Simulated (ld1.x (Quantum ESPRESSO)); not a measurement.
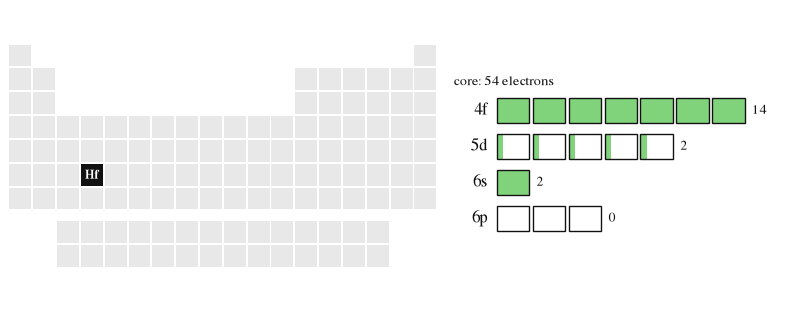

*Left, the place of hafnium in the periodic table; right, the valence shells of the reference configuration: a box for each of the 2l + 1 orbitals, shaded by the share of the shell that is filled, with the electron count at the right.*

# Hf: pseudopotential generation

System: hafnium (Hf, Z = 72), core [Xe], reference valence 4f14 5d2 6s2 6p0, valence charge 18.
Method: ultrasoft potential, PBE, scalar-relativistic, made with ld1.x (Quantum ESPRESSO) 7.5.

### Input
```
 &input
   title='Hf', zed=72., rel=1, dft='PBE', iswitch=3,
   config='[Xe] 4f14 5d2 6s2 6p0',
   nld=4, rlderiv=3.25, eminld=-3.0, emaxld=5.0, deld=0.02
 /
 &inputp
   pseudotype=3, tm=.true., lloc=-1, rcloc=1.70,
   nlcc=.true.,
   which_augfun='PSQ', rmatch_augfun_nc=.true.,
   file_pseudopw='Hf.UPF', file_wfcaegen='ae.wfc', file_wfcncgen='nc.wfc', file_beta='beta', file_chi='chi', file_wfcusgen='us.wfc'
 /
8
6S  1  0   2.00   0.00  2.25  3.00  0.0
6S  1  0   0.00   1.95  2.25  3.00  0.0
6P  2  1   0.00   0.00  2.25  3.00  0.0
6P  2  1   0.00   4.00  2.25  3.00  0.0
5D  3  2   2.00   0.00  1.60  1.95  0.0
5D  3  2   0.00   0.75  1.60  1.95  0.0
4F  4  3  14.00   0.00  0.40  0.55  0.0
4F  4  3   0.00  -0.05  0.40  0.55  0.0
 &test
   configts(1)='4f14 5d2 6s2 6p0'
 /
```

Hardware: 1 CPU thread, shared host.

Run as:
```bash
ld1.x < Hf.in > Hf.out
```

### Output
```
     Program LD1 v.7.5
     --------------------------- All-electron run ----------------------------

     Hf
     scalar relativistic calculation

     atomic number is 72.00
     dft =PBE   lsd =0 sic =0 latt =0  beta=0.20 tr2=1.0E-14
     Exchange-correlation= PBE
                           (   1   4   3   4   0   0   0)
     mesh =1271 r(mesh) =  99.31870 a.u. xmin = -7.00 dx = 0.01250
     1 Ry =  13.60569312 eV, c = 137.03599908

     n l     nl                  e(Ry)          e(Ha)          e(eV)
     1 0     1S 1( 2.00)     -4798.6110     -2399.3055    -65288.4286
     2 0     2S 1( 2.00)      -820.6457      -410.3228    -11165.4529
     2 1     2P 1( 6.00)      -720.5158      -360.2579     -9803.1172
     3 0     3S 1( 2.00)      -186.9869       -93.4935     -2544.0869
     3 1     3P 1( 6.00)      -157.0786       -78.5393     -2137.1631
     4 0     4S 1( 2.00)       -37.6716       -18.8358      -512.5485
     4 1     4P 1( 6.00)       -27.8617       -13.9309      -379.0778
     3 2     3D 1(10.00)      -121.7032       -60.8516     -1655.8558
     5 0     5S 1( 2.00)        -4.9256        -2.4628       -67.0155
     5 1     5P 1( 6.00)        -2.6146        -1.3073       -35.5735
     4 2     4D 1(10.00)       -15.1900        -7.5950      -206.6705
     4 3     4F 1(14.00)        -1.2373        -0.6187       -16.8347
     5 2     5D 1( 2.00)        -0.1976        -0.0988        -2.6887
     6 0     6S 1( 2.00)        -0.3754        -0.1877        -5.1082
     6 1     6P 1( 0.00)        -0.1026        -0.0513        -1.3962

     final scf error:  9.5E-15 reached in  28 iterations

     Etot =  -30156.442974 Ry,  -15078.221487 Ha, -410299.308785 eV

     Ekin =   33046.727666 Ry,   16523.363833 Ha,  449623.635342 eV
     Encl =  -74400.522534 Ry,  -37200.261267 Ha,-1012270.677782 eV
     Eh   =   11812.508265 Ry,    5906.254132 Ha,  160717.362466 eV
     Exc  =    -615.156371 Ry,    -307.578186 Ha,   -8369.628810 eV

     normalization and overlap integrals

     s(1S/1S) =  1.000000  <r> =   0.0190  <r2> =    0.0005  r(max) =   0.0120
     s(2S/2S) =  1.000000  <r> =   0.0804  <r2> =    0.0076  r(max) =   0.0679
     s(2P/2P) =  1.000000  <r> =   0.0717  <r2> =    0.0063  r(max) =   0.0556
     s(3S/3S) =  1.000000  <r> =   0.2086  <r2> =    0.0498  r(max) =   0.1917
     s(3P/3P) =  1.000000  <r> =   0.2085  <r2> =    0.0504  r(max) =   0.1893
     s(4S/4S) =  1.000000  <r> =   0.4682  <r2> =    0.2475  r(max) =   0.4375
     s(4P/4P) =  1.000000  <r> =   0.4976  <r2> =    0.2818  r(max) =   0.4599
     s(3D/3D) =  1.000000  <r> =   0.1890  <r2> =    0.0419  r(max) =   0.1550
     s(5S/5S) =  1.000000  <r> =   1.1348  <r2> =    1.4495  r(max) =   1.0109
     s(5P/5P) =  1.000000  <r> =   1.3423  <r2> =    2.0507  r(max) =   1.1599
     s(4D/4D) =  1.000000  <r> =   0.5352  <r2> =    0.3323  r(max) =   0.4716
     s(4F/4F) =  1.000000  <r> =   0.6773  <r2> =    0.5953  r(max) =   0.4542
     s(5D/5D) =  1.000000  <r> =   2.5139  <r2> =    7.9530  r(max) =   1.6876
     s(6S/6S) =  1.000000  <r> =   3.4500  <r2> =   13.5887  r(max) =   2.8888
     s(6P/6P) =  1.000000  <r> =   5.1293  <r2> =   30.7367  r(max) =   4.0484

     ------------------------ End of All-electron run ------------------------

     --------------------- Generating US pseudopotential ---------------------

      Generating local potential from pseudized AE potential:
      Matching radius rcloc =   1.7000

      Local pseudo, rcloc= 1.688 Estimated cut-off energy=     8.81 Ry

      Computing core charge for nlcc:

       r > 0.54 : true rho core
       r < 0.54 : rho core = a sin(br)/r    a= 114.18  b=   4.50

      Integrated core pseudo-charge :  29.00
      Wfc-us  6S rcutus= 2.999  Estimated cut-off energy=     5.00 Ry
      Wfc-us  6S rcutus= 2.999  Estimated cut-off energy=    10.01 Ry
      Wfc-us  6P rcutus= 2.999  Estimated cut-off energy=     7.77 Ry
      Wfc-us  6P rcutus= 2.999  Estimated cut-off energy=    16.20 Ry
      Wfc-us  5D rcutus= 1.961  Estimated cut-off energy=    29.20 Ry
      Wfc-us  5D rcutus= 1.961  Estimated cut-off energy=    31.96 Ry
      Wfc-us  4F rcutus= 0.548  Estimated cut-off energy=   512.74 Ry
      Wfc-us  4F rcutus= 0.548  Estimated cut-off energy=   516.02 Ry

     Q pseudized with Bessel functions
     Expected ecutrho=    3547.6080 due to l1=  3   l2=  3

 %%%%%%%%%%%%%%%%%%%%%%%%%%%%%%%%%%%%%%%%%%%%%%%%%%%%%%%%%%%%%%%%%%%%%%%%%%%%%%
     Error in routine chargeps (1):
     negative rho
 %%%%%%%%%%%%%%%%%%%%%%%%%%%%%%%%%%%%%%%%%%%%%%%%%%%%%%%%%%%%%%%%%%%%%%%%%%%%%%

     stopping ...
```

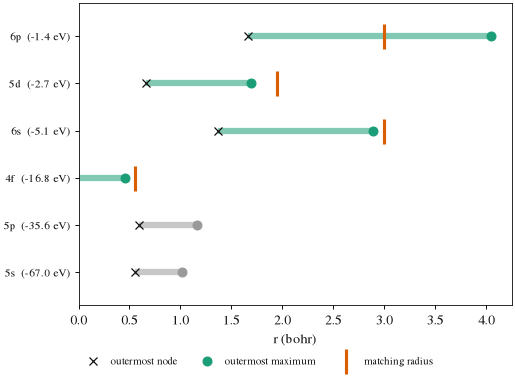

*Outer shells of the all-electron reference atom: each bar runs from the outermost node (or the nucleus) to the outermost maximum of u(r); the tick is the radius chosen for the pseudo-wave. Shells without a tick have no pseudo-wave of their own. Levels, nodes and maxima are from ld1.x, scalar-relativistic.*

- Radii against the shells: 4f: 0.55 bohr, outside the maximum; 6s: 3.00 bohr, outside the maximum; 5d: 1.95 bohr, outside the maximum; 6p: 3.00 bohr, between node and maximum.

### Outcome

```
quantity                value
 outcome  ended with an error
```

### What went wrong

The generator stopped with the message “chargeps: negative rho”. In words: the spherical valence density built from the smooth waves and the augmentation charge turned negative at some radius.

Cost: the run behind this lasted 0.15 s of wall time on one thread (processor not recorded).
